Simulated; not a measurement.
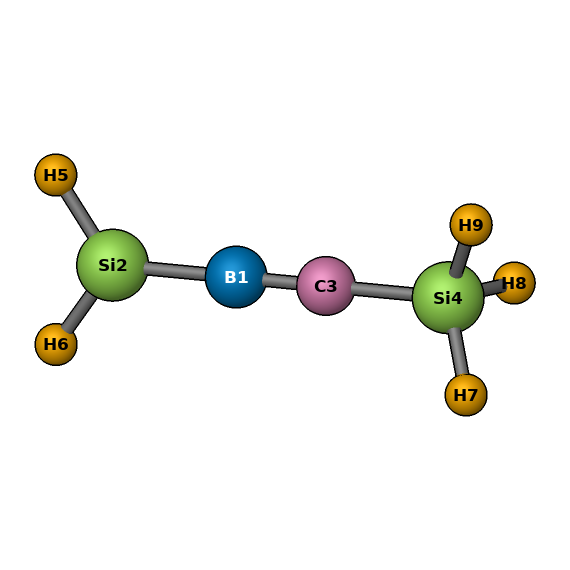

The questions are on Mulliken charges. The computed structure is the end point of a PBE0-D4/def2-TZVP optimisation. No frequency run is at hand to confirm it as a minimum. Method: RKS PBE0-D4/def2-TZVP.

Give the Mulliken charges atom by atom.

```
atom  value (e)
  B1      −0.38
 Si2       0.12
  C3       0.11
 Si4       0.14
  H5       0.03
  H6       0.03
  H7      −0.02
  H8      −0.02
  H9      −0.02
```

Mulliken values depend strongly on the basis set and can even reverse the polarity of a bond.

Cost: the PBE0-D4/def2-TZVP run behind this (9 atoms in its input) took 15 s of wall time on 2 threads of Arm Neoverse V2. The host was shared, so the time is rough. The program was a development build.
